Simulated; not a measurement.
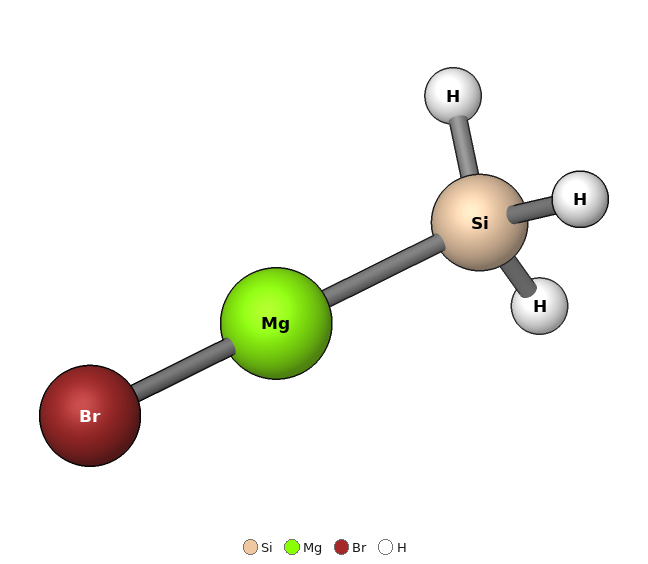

The computed structure is the end point of a PBE0-D4/def2-TZVP optimisation. No frequency run is at hand to confirm it as a minimum. Level of theory: RKS PBE0-D4/def2-TZVPP.

Q: Estimate the LUMO energy (Kohn–Sham orbital).

A: −1.29 eV.

Q: Give the HOMO energy (Kohn–Sham orbital) at this level.

A: −7.48 eV.

The PBE0-D4/def2-TZVPP run behind this (6 atoms in its input) needed 2.9 s (wall time) on 2 threads of Arm Neoverse V2. The host was shared, and the program was a development build.
